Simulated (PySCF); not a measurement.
# C6H11FO: NMR shielding calculation

- system: C6H11FO, SMILES C[C@H](C=O)[C@H](C)CF
- method: GIAO B97-2/pcSseg-1 NMR shielding, non-relativistic, IEF-PCM methanol (PySCF 2.14.0)

The geometry comes from this level: GFN2-xTB. Figures and captions count atoms from 1; the log counts them from 0 in places.

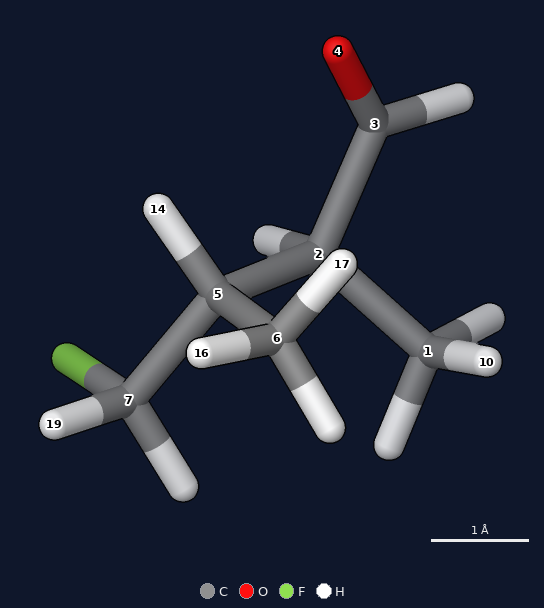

Fig. 1: The structure as given in the input (stick view, seen at a tilt; atoms are numbered from 1 in the order of the input).

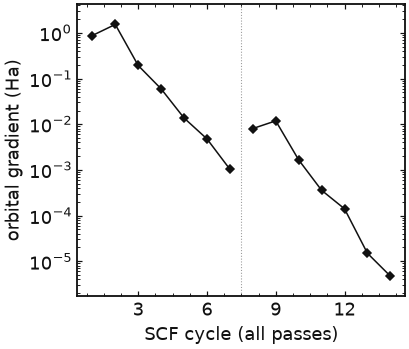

Fig. 2: Convergence of the self-consistent field: orbital gradient against the SCF cycle. The dotted line marks the change from a coarse to the final integration grid. The first 7 cycles use a coarse grid, the final grid takes over at cycle 8, and the field converges after 14 cycles in all.

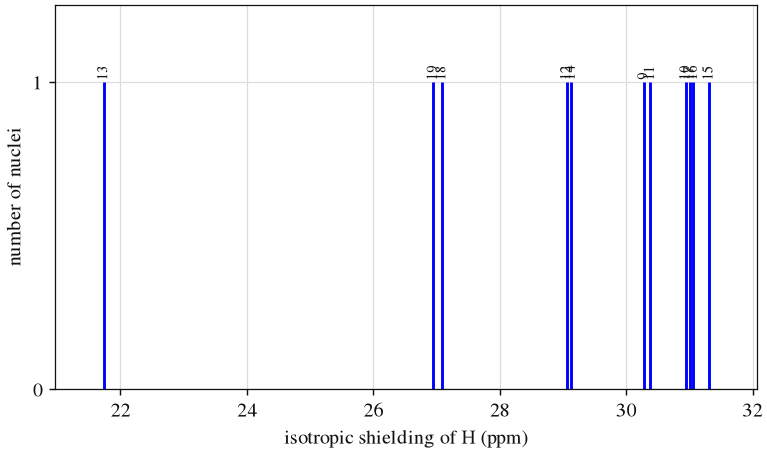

Fig. 3: Isotropic shieldings of the hydrogen nuclei in this fixed geometry, labelled by atom number; shielding grows to the right, so chemical shift grows to the left. The least shielded is H13 (21.7 ppm), the most shielded H15 (31.3 ppm).

The input that produced these results follows, with the program's output.

The input
```
{"job": {"xc": "B97-2", "basis": "pcSseg-1", "solvent": "methanol", "kind": "nmr", "pop": false}, "charge": 0, "multiplicity": 1}
C      1.515086    -0.771190    -0.472814
C      0.752056     0.515017    -0.149663
C      1.396289     1.204936     1.024836
O      0.826087     1.716564     1.946028
C     -0.762025     0.341385     0.071420
C     -1.098608    -0.768173     1.063473
C     -1.487984     0.092582    -1.248017
F     -1.283181     1.135319    -2.121522
H      2.553278    -0.539163    -0.699604
H      1.495018    -1.457428     0.369590
H      1.084517    -1.266797    -1.338405
H      0.884203     1.207177    -0.993486
H      2.503567     1.213805     0.964631
H     -1.126574     1.290864     0.479300
H     -0.838250    -1.745802     0.665117
H     -2.163782    -0.762506     1.282021
H     -0.561520    -0.607955     1.994072
H     -1.128880    -0.811167    -1.750877
H     -2.569100     0.021782    -1.093561
```

The first line tells a small driver script what to run in PySCF; the rest is the geometry in Å.

Run as:
```bash
OMP_NUM_THREADS=1 python <driver script> task.json out
```

What the program printed
```
coarse grid: 15512 points
cycle   1  E = -409.9409023047  dE =  8.498e-01  |g| = 8.794e-01  |ddm| = 3.693e+00
cycle   2  E = -409.6441353474  dE =  2.968e-01  |g| = 1.537e+00  |ddm| = 1.945e+00
cycle   3  E = -410.0775908789  dE = -4.335e-01  |g| = 1.937e-01  |ddm| = 1.464e+00
cycle   4  E = -410.0849671891  dE = -7.376e-03  |g| = 5.963e-02  |ddm| = 1.861e-01
cycle   5  E = -410.0855712427  dE = -6.041e-04  |g| = 1.370e-02  |ddm| = 4.874e-02
cycle   6  E = -410.0856035089  dE = -3.227e-05  |g| = 4.773e-03  |ddm| = 1.188e-02
cycle   7  E = -410.0856076996  dE = -4.191e-06  |g| = 1.032e-03  |ddm| = 3.916e-03
final grid: 149152 points
cycle   8  E = -410.1431996205  dE = -8.992e-05  |g| = 8.048e-03  |ddm| = 4.096e-02
cycle   9  E = -410.1431872928  dE =  1.233e-05  |g| = 1.186e-02  |ddm| = 1.449e-02
cycle  10  E = -410.1432090195  dE = -2.173e-05  |g| = 1.656e-03  |ddm| = 8.977e-03
cycle  11  E = -410.1432095160  dE = -4.965e-07  |g| = 3.574e-04  |ddm| = 1.326e-03
cycle  12  E = -410.1432095326  dE = -1.659e-08  |g| = 1.403e-04  |ddm| = 2.752e-04
cycle  13  E = -410.1432095369  dE = -4.297e-09  |g| = 1.488e-05  |ddm| = 1.265e-04
cycle  14  E = -410.1432095369  dE = -4.570e-11  |g| = 4.708e-06  |ddm| = 1.700e-05
converged SCF energy = -410.1432095369

GIAO shielding tensors (ppm)
atom      isotropic    diamagn.    paramagn.     s11        s22        s33       span
  0 C      178.013     248.877     -70.864    170.906    178.451    184.682     13.776
  1 C      137.539     253.417    -115.878    112.709    135.060    164.848     52.139
  2 C      -26.849     247.570    -274.419   -116.337    -49.930     85.720    202.057
  3 O     -278.200     403.353    -681.553   -835.543   -378.201    379.145   1214.688
  4 C      151.308     249.092     -97.784    141.239    149.437    163.247     22.008
  5 C      175.470     249.071     -73.601    165.624    173.629    187.157     21.532
  6 C       99.160     243.051    -143.891     58.287     81.325    157.867     99.580
  7 F      426.690     475.077     -48.387    385.113    430.722    464.235     79.122
  8 H       30.278      30.072       0.206     25.848     27.333     37.652     11.804
  9 H       30.942      31.570      -0.628     25.498     30.609     36.719     11.222
 10 H       30.382      31.407      -1.025     25.405     29.789     35.953     10.547
 11 H       29.057      32.970      -3.913     24.380     29.543     33.249      8.868
 12 H       21.734      27.956      -6.222     19.162     19.727     26.313      7.150
 13 H       29.131      33.763      -4.632     26.082     27.366     33.944      7.862
 14 H       31.309      31.804      -0.494     26.540     30.611     36.777     10.237
 15 H       31.062      30.328       0.734     26.538     28.147     38.501     11.963
 16 H       31.006      31.912      -0.906     26.387     29.734     36.897     10.511
 17 H       27.083      30.385      -3.302     23.842     28.038     29.369      5.527
 18 H       26.946      29.192      -2.246     22.198     28.338     30.301      8.104
```

Key numbers

- outcome: converged
- total energy: −410.143210 hartree
- HOMO: −7.15 eV
- LUMO: −0.68 eV
- dipole moment: 3.58 D
- isotropic shielding, C: −26.8 to 178.0 ppm
- isotropic shielding, O: −278.2 ppm
- isotropic shielding, F: 426.7 ppm
- isotropic shielding, H: 21.7 to 31.3 ppm
- hardware: 1 CPU thread, shared host
- wall time: 28 s
- peak memory: 1.1 GiB

Hardware used: one thread of Arm Neoverse V1. The machine was shared with other jobs.
